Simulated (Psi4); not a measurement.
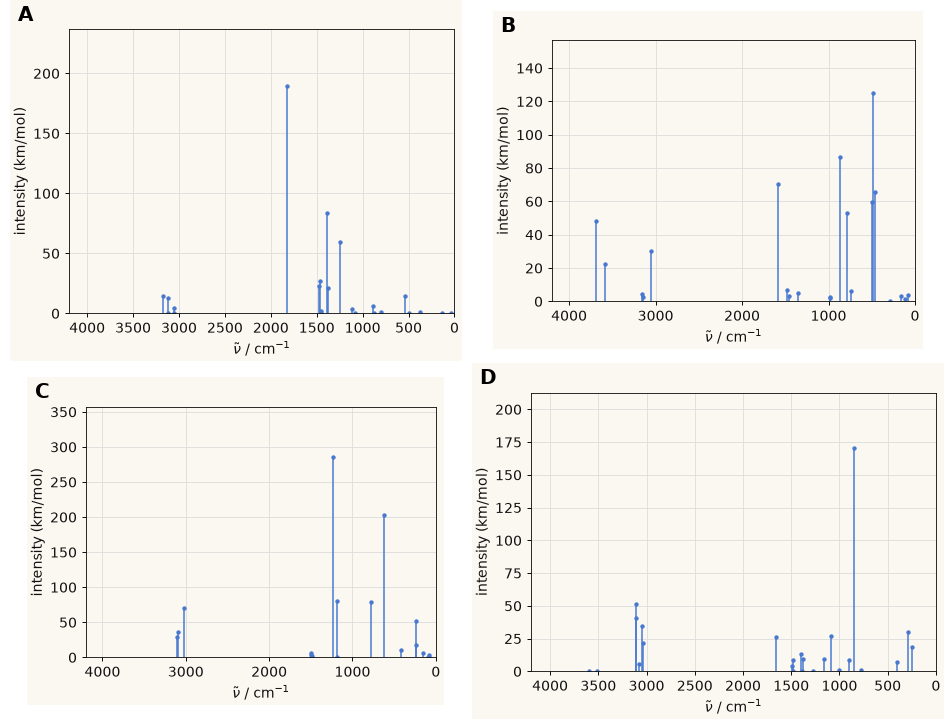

Unscaled harmonic wavenumbers and double-harmonic intensities, PBE0/def2-TZVP (dispersion D4) with Psi4, at a geometry relaxed at this level, isolated molecule. Modes within 2 cm⁻¹ of each other count as one line, with their intensities summed.

**Pair each panel with its molecule.**
1. C₂H₇N, SMILES CCN
2. CH₃AlCl₂O, SMILES C[O][Al]([Cl])[Cl], singlet
3. C₃H₆O, SMILES CC(C)=O
4. CH₅NSSi, SMILES CS[Si]N

A: 3 (most intense lines at 1827.0, 1385.8 and 1245.8 cm⁻¹)
B: 4 (most intense lines at 480.5, 865.7 and 1581.4 cm⁻¹)
C: 2 (most intense lines at 1236.2, 622.3 and 1181.7 cm⁻¹)
D: 1 (most intense lines at 851.2, 3114.0 and 3110.7 cm⁻¹)

Caveats, for all or some of the runs: closed-shell singlet; other spin states weren't compared here; one conformer of a flexible molecule.
